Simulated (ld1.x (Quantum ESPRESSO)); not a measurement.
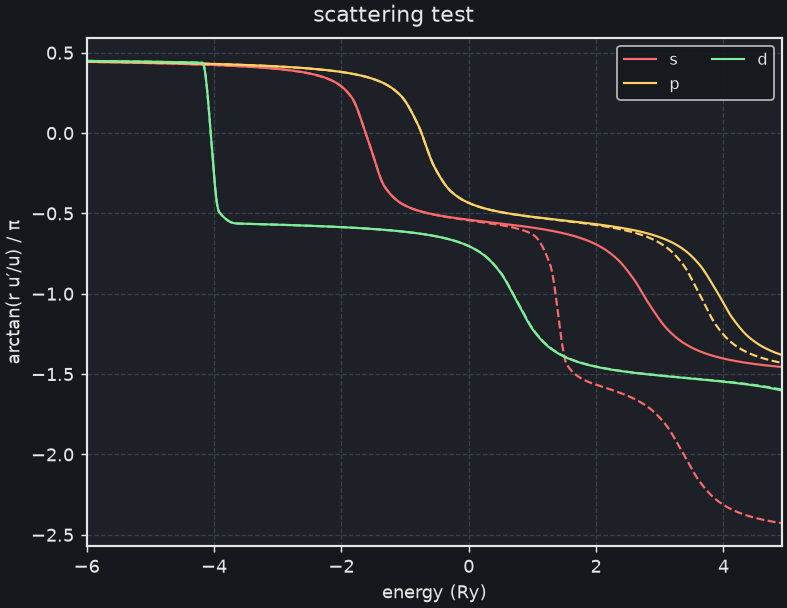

*Unwrapped phase arctan(r u′/u) in units of π against energy, all-electron (solid) and pseudo (dashed); the pseudo phase is matched to the all-electron one at the reference energy. Here u = r R(r). A near-vertical step is a level narrower than the spacing of the points behind the curves.*

- Ghost states: Going away from the reference energies, the phases part by more than π/2 in: s at about 1.4 Ry (above its reference energy, pseudo phase lower). Such a step is either a state that only one of the two atoms has or an ordinary level shifted in energy. The separate test gives: ghost states below the valence levels: s at -1039.6 eV, p at -412.5 eV. The bound ghosts lie below the range of the plot.
- Range over which the phases agree within 0.05 rad: s: up to about 0.7 Ry; p: up to about 2.6 Ry; d: over the whole range drawn.

**Se: pseudopotential generation (part 1 of 2)**

System: selenium (Se, Z = 34), core [Ar], reference valence 3d10 4s2 4p4, valence charge 16.
Method: RRKJ potential, LDA (PZ), scalar-relativistic, made with ld1.x (Quantum ESPRESSO) 7.5.

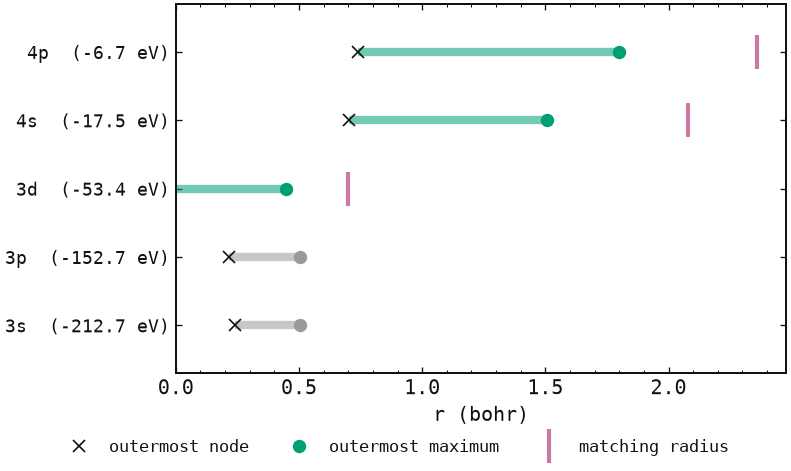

*Outer shells of the all-electron reference atom: each bar runs from the outermost node (or the nucleus) to the outermost maximum of u(r); the tick is the radius chosen for the pseudo-wave. Shells without a tick have no pseudo-wave of their own. Levels, nodes and maxima are from ld1.x, scalar-relativistic.*

- Radii against the shells: 3d: 0.70 bohr, outside the maximum; 4s: 2.08 bohr, outside the maximum; 4p: 2.36 bohr, outside the maximum.

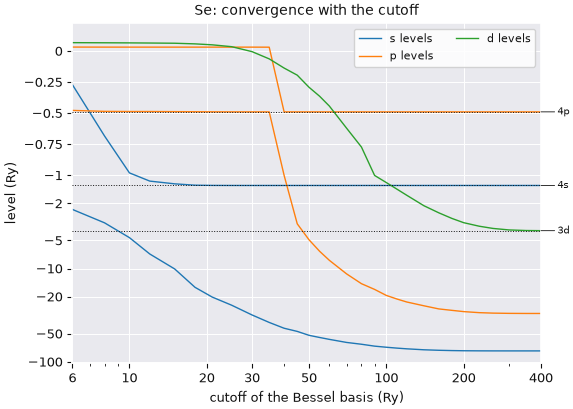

*The pseudo-atom Hamiltonian at the reference potential is diagonalised in spherical Bessel functions (20 bohr box) up to the cutoff. Curves: the lowest levels of each channel that holds a bound state. Dotted lines: the all-electron valence levels.*

- Ghost states: below the valence levels: s at -1039.6 eV, p at -412.5 eV. A ghost is a state of the pseudo-atom that lies below a valence level of its channel, or is bound in a channel without one, and matches no all-electron valence level; bound levels above the valence ones can be real empty states. In Ry: s -76.41, p -30.32.
- Onset of the ghost: the lowest s curve lies clearly below the lowest valence level of its channel already at the lowest cutoff, 6 Ry, and ends at -76.41 Ry.
- All-electron valence levels: 4s: -1.29 Ry; 4p: -0.49 Ry; 3d: -3.9 Ry.

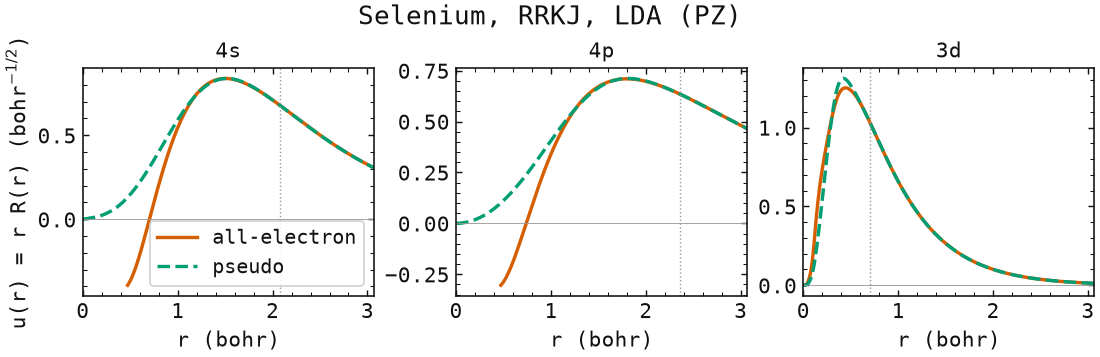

*All-electron valence functions (solid) with their pseudo partners (dashed). Dotted lines mark the matching radii. The innermost oscillations of some all-electron curves aren't drawn.*

Pseudo-waves: 4s has no node; 4p has no node; 3d has no node.

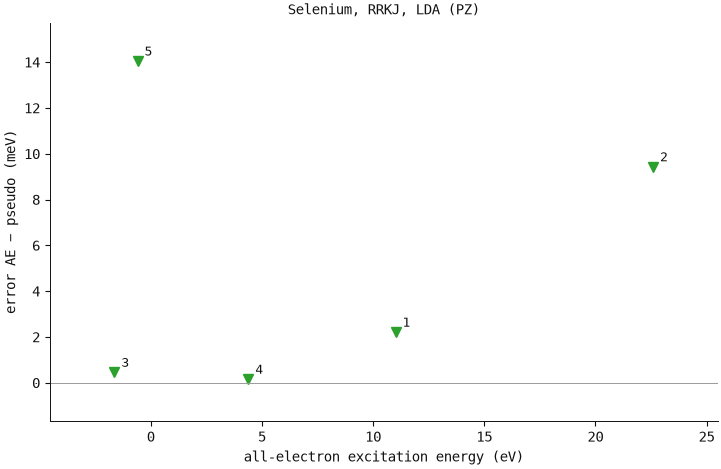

*Errors, all-electron minus pseudo, of the energies of valence configurations relative to the unpolarised reference 3d10 4s2 4p4. An arrow marks spin-polarised runs filled by Hund’s rule. Points: 1 = 3d10 4s2 4p3; 2 = 3d10 4s1 4p4; 3 = 3d10 4s2 4p4.3; 4 = 3d10 4s2 4p3.5; 5 = 3d10 4s2 4p4 ↑. Not all tests gave a result: 4 of 9 tests not solved.*

- Worst configuration: 3d10 4s2 4p4 ↑ (neutral): the error is +14 meV on an all-electron energy of -0.59 eV relative to the reference, or 2.4 %.
- Errors in meV: 3d10 4s2 4p3: +2.2; 3d10 4s1 4p4: +9.4; 3d10 4s2 4p4.3: +0.4; 3d10 4s2 4p3.5: +0.1; 3d10 4s2 4p4 ↑: +14. The potential isn't sound: its ghost test gives ghost states below the valence levels: s at -1039.6 eV, p at -412.5 eV.

Input and output of the run follow.

**The input**
```
 &input
   title='Se', zed=34., rel=1, dft='PZ', iswitch=3,
   config='[Ar] 3d10 4s2 4p4',
   nld=3, rlderiv=2.55, eminld=-6.0, emaxld=5.0, deld=0.02
 /
 &inputp
   pseudotype=2, tm=.false., rho0=0.001, lloc=2,
   nlcc=.false.,
   file_pseudopw='Se.UPF', file_wfcaegen='ae.wfc', file_wfcncgen='nc.wfc', file_beta='beta', file_chi='chi'
 /
3
4S  1  0   2.00   0.00  2.08  2.08  0.0
4P  2  1   4.00   0.00  2.36  2.36  0.0
3D  3  2  10.00   0.00  0.70  0.70  0.0
 &test
   configts(1)='3d10 4s2 4p4'
 /
```

**Input of the test run**
```
 &input
   title='Se', zed=34., rel=1, dft='PZ', iswitch=2,
   config='[Ar] 3d10 4s2 4p4'
 /
 &test
   file_pseudo='Se.UPF', nconf=10,
   configts(1)='3d10 4s2 4p4',
   configts(2)='3d10 4s2 4p3',
   configts(3)='3d10 4s2 4p2',
   configts(4)='3d10 4s2 4p1',
   configts(5)='3d10 4s1 4p4',
   configts(6)='3d9 4s2 4p4',
   configts(7)='3d10 4s2 4p4.3',
   configts(8)='3d10 4s2 4p3.5',
   configts(9)='3d10 4s2 4p4', lsdts(9)=1,
   configts(10)='3d10 4s2 4p3', lsdts(10)=1
 /
```

Command:
```bash
ld1.x < Se.in > Se.out
```

**Output**
```
     Program LD1 v.7.5
     --------------------------- All-electron run ----------------------------

     Se
     scalar relativistic calculation

     atomic number is 34.00
     dft =PZ   lsd =0 sic =0 latt =0  beta=0.20 tr2=1.0E-14
     Exchange-correlation= PZ
                           (   1   1   0   0   0   0   0)
     mesh =1211 r(mesh) =  99.34906 a.u. xmin = -7.00 dx = 0.01250
     1 Ry =  13.60569312 eV, c = 137.03599908

     n l     nl                  e(Ry)          e(Ha)          e(eV)
     1 0     1S 1( 2.00)      -917.5336      -458.7668    -12483.6809
     2 0     2S 1( 2.00)      -117.9444       -58.9722     -1604.7146
     2 1     2P 1( 6.00)      -103.8482       -51.9241     -1412.9274
     3 0     3S 1( 2.00)       -15.6306        -7.8153      -212.6652
     3 1     3P 1( 6.00)       -11.2234        -5.6117      -152.7024
     3 2     3D 1(10.00)        -3.9239        -1.9619       -53.3868
     4 0     4S 1( 2.00)        -1.2852        -0.6426       -17.4855
     4 1     4P 1( 4.00)        -0.4896        -0.2448        -6.6608

     final scf error:  6.2E-15 reached in  25 iterations

     Etot =   -4853.574020 Ry,   -2426.787010 Ha,  -66036.238660 eV

     Ekin =    4950.988152 Ry,    2475.494076 Ha,   67361.625452 eV
     Encl =  -11707.512851 Ry,   -5853.756426 Ha, -159288.827085 eV
     Eh   =    2072.104553 Ry,    1036.052276 Ha,   28192.418660 eV
     Exc  =    -169.153873 Ry,     -84.576937 Ha,   -2301.455687 eV

     normalization and overlap integrals

     s(1S/1S) =  1.000000  <r> =   0.0441  <r2> =    0.0026  r(max) =   0.0287
     s(2S/2S) =  1.000000  <r> =   0.1962  <r2> =    0.0454  r(max) =   0.1651
     s(2P/2P) =  1.000000  <r> =   0.1713  <r2> =    0.0359  r(max) =   0.1318
     s(3S/3S) =  1.000000  <r> =   0.5752  <r2> =    0.3812  r(max) =   0.5021
     s(3P/3P) =  1.000000  <r> =   0.5904  <r2> =    0.4093  r(max) =   0.5021
     s(3D/3D) =  1.000000  <r> =   0.6311  <r2> =    0.4989  r(max) =   0.4487
     s(4S/4S) =  1.000000  <r> =   1.7891  <r2> =    3.6858  r(max) =   1.5085
     s(4P/4P) =  1.000000  <r> =   2.2974  <r2> =    6.2508  r(max) =   1.7970

     ------------------------ End of All-electron run ------------------------

     --------------------- Generating NC pseudopotential ---------------------

      Generating local pot.: lloc=2, matching radius rcloc =   0.7000

      Wfc   4S  rcut= 2.062  Estimated cut-off energy=       11.57 Ry
      Using 4 Bessel functions for this wfc, rho(0) = 0.001
      This function has    0 nodes for 0 < r <    2.062

      Wfc   4P  rcut= 2.336  Estimated cut-off energy=       32.38 Ry
      This function has    0 nodes for 0 < r <    2.336

     ------------------- End of pseudopotential generation -------------------

     --------------------------- All-electron run ----------------------------

     Se
     scalar relativistic calculation

     atomic number is 34.00
     dft =PZ   lsd =0 sic =0 latt =0  beta=0.20 tr2=1.0E-14
     Exchange-correlation= PZ
                           (   1   1   0   0   0   0   0)
     mesh =1211 r(mesh) =  99.34906 a.u. xmin = -7.00 dx = 0.01250
     1 Ry =  13.60569312 eV, c = 137.03599908

     n l     nl                  e(Ry)          e(Ha)          e(eV)
     1 0     1S 1( 2.00)      -917.5336      -458.7668    -12483.6809
     2 0     2S 1( 2.00)      -117.9444       -58.9722     -1604.7146
     2 1     2P 1( 6.00)      -103.8482       -51.9241     -1412.9274
     3 0     3S 1( 2.00)       -15.6306        -7.8153      -212.6652
     3 1     3P 1( 6.00)       -11.2234        -5.6117      -152.7024
     3 2     3D 1(10.00)        -3.9239        -1.9619       -53.3868
     4 0     4S 1( 2.00)        -1.2852        -0.6426       -17.4855
     4 1     4P 1( 4.00)        -0.4896        -0.2448        -6.6608

     final scf error:  6.2E-15 reached in  25 iterations

     Etot =   -4853.574020 Ry,   -2426.787010 Ha,  -66036.238660 eV

     Ekin =    4950.988152 Ry,    2475.494076 Ha,   67361.625452 eV
     Encl =  -11707.512851 Ry,   -5853.756426 Ha, -159288.827085 eV
     Eh   =    2072.104553 Ry,    1036.052276 Ha,   28192.418660 eV
     Exc  =    -169.153873 Ry,     -84.576937 Ha,   -2301.455687 eV

     normalization and overlap integrals

     s(1S/1S) =  1.000000  <r> =   0.0441  <r2> =    0.0026  r(max) =   0.0287
     s(2S/2S) =  1.000000  <r> =   0.1962  <r2> =    0.0454  r(max) =   0.1651
     s(2P/2P) =  1.000000  <r> =   0.1713  <r2> =    0.0359  r(max) =   0.1318
     s(3S/3S) =  1.000000  <r> =   0.5752  <r2> =    0.3812  r(max) =   0.5021
     s(3P/3P) =  1.000000  <r> =   0.5904  <r2> =    0.4093  r(max) =   0.5021
     s(3D/3D) =  1.000000  <r> =   0.6311  <r2> =    0.4989  r(max) =   0.4487
     s(4S/4S) =  1.000000  <r> =   1.7891  <r2> =    3.6858  r(max) =   1.5085
     s(4P/4P) =  1.000000  <r> =   2.2974  <r2> =    6.2508  r(max) =   1.7970

     ------------------------ End of All-electron run ------------------------

     Computing logarithmic derivative in   2.53428
     Computing logarithmic derivative in   2.53428
     Computing the partial wave expansion
     R is outside the sphere for l=    0 j= 0.00
     R is outside the sphere for l=    1 j= 0.00
       no projector for channel:   2

     ---------------------- Testing the pseudopotential ----------------------

     Se
     scalar relativistic calculation

     atomic number is 34.00   valence charge is 16.00
     dft =PZ   lsd =0 sic =0 latt =0  beta=0.20 tr2=1.0E-14
     mesh =1211 r(mesh) =  99.34906 xmin = -7.00 dx = 0.01250

     n l     nl             e AE (Ry)        e PS (Ry)    De AE-PS (Ry)
     3 2     3D   1(10.00)       -3.92386       -3.92393        0.00007
     1 0     4S   1( 2.00)       -1.28516       -1.28516        0.00000
     2 1     4P   1( 4.00)       -0.48956       -0.48956        0.00000

     eps = 8.6E-15  iter = 30

     Etot =   -4853.574020 Ry,   -2426.787010 Ha,  -66036.238660 eV
     Etotps =  -260.665172 Ry,    -130.332586 Ha,   -3546.530333 eV

     Ekin =     356.009157 Ry,     178.004578 Ha,    4843.751338 eV
     Encl =    -819.918232 Ry,    -409.959116 Ha,  -11155.555848 eV
     Ehrt =     225.645956 Ry,     112.822978 Ha,    3070.069632 eV
     Ecxc =     -27.651566 Ry,     -13.825783 Ha,    -376.218716 eV
     Epseu=       5.249513 Ry,       2.624756 Ha,      71.423260 eV

     ---------------------- End of pseudopotential test ----------------------
```

**Output of the test run (extracts)**
```
     ---------------------- Testing the pseudopotential ----------------------

     Se
     scalar relativistic calculation

     atomic number is 34.00   valence charge is 16.00
     dft =PZ   lsd =0 sic =0 latt =0  beta=0.20 tr2=1.0E-14
     mesh =1211 r(mesh) =  99.34906 xmin = -7.00 dx = 0.01250

     n l     nl             e AE (Ry)        e PS (Ry)    De AE-PS (Ry)
     3 2     3D   1(10.00)       -3.92386       -3.92393        0.00007
     1 0     4S   1( 2.00)       -1.28516       -1.28516        0.00000
     2 1     4P   1( 4.00)       -0.48956       -0.48956        0.00000

     eps = 5.8E-15  iter = 28

     Etot =   -4853.574020 Ry,   -2426.787010 Ha,  -66036.238661 eV
     Etotps =  -260.665171 Ry,    -130.332585 Ha,   -3546.530318 eV

     Ekin =     356.009161 Ry,     178.004581 Ha,    4843.751394 eV
     Encl =    -819.918234 Ry,    -409.959117 Ha,  -11155.555876 eV
     Ehrt =     225.645955 Ry,     112.822978 Ha,    3070.069625 eV
     Ecxc =     -27.651566 Ry,     -13.825783 Ha,    -376.218716 eV
     Epseu=       5.249512 Ry,       2.624756 Ha,      71.423256 eV

     ---------------------- End of pseudopotential test ----------------------

     ---------------------- Testing the pseudopotential ----------------------

     Se
     scalar relativistic calculation

     atomic number is 34.00   valence charge is 16.00
     dft =PZ   lsd =0 sic =0 latt =0  beta=0.20 tr2=1.0E-14
     mesh =1211 r(mesh) =  99.34906 xmin = -7.00 dx = 0.01250

     n l     nl             e AE (Ry)        e PS (Ry)    De AE-PS (Ry)
     3 2     3D   1(10.00)       -4.69541       -4.68766       -0.00775  !
     1 0     4S   1( 2.00)       -1.99043       -1.98933       -0.00110
     2 1     4P   1( 3.00)       -1.14576       -1.14508       -0.00067

     eps = 4.2E-15  iter = 29

     Etot =   -4852.764894 Ry,   -2426.382447 Ha,  -66025.229941 eV
     Etotps =  -259.856207 Ry,    -129.928103 Ha,   -3535.523806 eV
     dEtot_ae =       0.809126 Ry
     dEtot_ps =       0.808964 Ry,   Delta E=       0.000162 Ry

     Ekin =     355.665502 Ry,     177.832751 Ha,    4839.075675 eV
     Encl =    -807.783084 Ry,    -403.891542 Ha,  -10990.448747 eV
     Ehrt =     214.137237 Ry,     107.068619 Ha,    2913.485539 eV
     Ecxc =     -27.070506 Ry,     -13.535253 Ha,    -368.312992 eV
     Epseu=       5.194643 Ry,       2.597321 Ha,      70.676718 eV

     ---------------------- End of pseudopotential test ----------------------

     ---------------------- Testing the pseudopotential ----------------------

     Se
     scalar relativistic calculation

     atomic number is 34.00   valence charge is 16.00
     dft =PZ   lsd =0 sic =0 latt =0  beta=0.20 tr2=1.0E-14
     mesh =1211 r(mesh) =  99.34906 xmin = -7.00 dx = 0.01250

     n l     nl             e AE (Ry)        e PS (Ry)    De AE-PS (Ry)
     3 2     3D   1(10.00)       -5.59388       -0.00000       -5.59388  !
     1 0     4S   1( 2.00)       -2.78636       -0.36344       -2.42291  !
     2 1     4P   1( 2.00)       -1.88946       -0.00481       -1.88465  !

     eps = 7.6E-15  iter = 86

     Etot =   -4851.253885 Ry,   -2425.626942 Ha,  -66004.671617 eV
     Etotps =   -57.055963 Ry,     -28.527981 Ha,    -776.285918 eV
     dEtot_ae =       2.320135 Ry
     dEtot_ps =     203.609208 Ry,   Delta E=    -201.289073 Ry

     Ekin =     200.760259 Ry,     100.380130 Ha,    2731.482477 eV
     Encl =    -306.511264 Ry,    -153.255632 Ha,   -4170.298191 eV
     Ehrt =      59.753195 Ry,      29.876597 Ha,     812.983633 eV
     Ecxc =     -11.058153 Ry,      -5.529077 Ha,    -150.453836 eV

     ---------------------- End of pseudopotential test ----------------------

     ---------------------- Testing the pseudopotential ----------------------

     Se
     scalar relativistic calculation

     atomic number is 34.00   valence charge is 16.00
     dft =PZ   lsd =0 sic =0 latt =0  beta=0.20 tr2=1.0E-14
     mesh =1211 r(mesh) =  99.34906 xmin = -7.00 dx = 0.01250

     n l     nl             e AE (Ry)        e PS (Ry)    De AE-PS (Ry)
     3 2     3D   1(10.00)       -6.59723      -10.21012        3.61289  !
     1 0     4S   1( 2.00)       -3.65173       -5.16356        1.51183  !
     2 1     4P   1( 1.00)       -2.70115       -2.70216        0.00102

     eps = 1.5E-15  iter = 67

     Etot =   -4848.963964 Ry,   -2424.481982 Ha,  -65973.515664 eV
     Etotps =  -254.807233 Ry,    -127.403616 Ha,   -3466.829015 eV
     dEtot_ae =       4.610055 Ry
     dEtot_ps =       5.857938 Ry,   Delta E=      -1.247883 Ry

     Ekin =     343.109304 Ry,     171.554652 Ha,    4668.239897 eV
     Encl =    -721.677295 Ry,    -360.838647 Ha,   -9818.919805 eV
     Ehrt =     147.106841 Ry,      73.553421 Ha,    2001.490536 eV
     Ecxc =     -23.346083 Ry,     -11.673042 Ha,    -317.639643 eV

     ---------------------- End of pseudopotential test ----------------------

     ---------------------- Testing the pseudopotential ----------------------

     Se
     scalar relativistic calculation

     atomic number is 34.00   valence charge is 16.00
     dft =PZ   lsd =0 sic =0 latt =0  beta=0.20 tr2=1.0E-14
     mesh =1211 r(mesh) =  99.34906 xmin = -7.00 dx = 0.01250

     n l     nl             e AE (Ry)        e PS (Ry)    De AE-PS (Ry)
     3 2     3D   1(10.00)       -4.81193       -4.80089       -0.01104  !
     1 0     4S   1( 1.00)       -2.05362       -2.05176       -0.00186
     2 1     4P   1( 4.00)       -1.19538       -1.19423       -0.00116

     eps = 1.6E-15  iter = 28

     Etot =   -4851.913426 Ry,   -2425.956713 Ha,  -66013.645135 eV
     Etotps =  -259.005270 Ry,    -129.502635 Ha,   -3523.946222 eV
     dEtot_ae =       1.660593 Ry
     dEtot_ps =       1.659900 Ry,   Delta E=       0.000693 Ry

     Ekin =     356.612262 Ry,     178.306131 Ha,    4851.957001 eV
     Encl =    -806.130742 Ry,    -403.065371 Ha,  -10967.967488 eV
     Ehrt =     212.707016 Ry,     106.353508 Ha,    2894.026382 eV
     Ecxc =     -26.968383 Ry,     -13.484192 Ha,    -366.923545 eV
     Epseu=       4.774577 Ry,       2.387288 Ha,      64.961429 eV

     ---------------------- End of pseudopotential test ----------------------
```

(Continued in part 2.) Outcome of the run: generated, with a ghost state.

The run behind this took 3.5 s of wall time on one thread (processor not recorded).
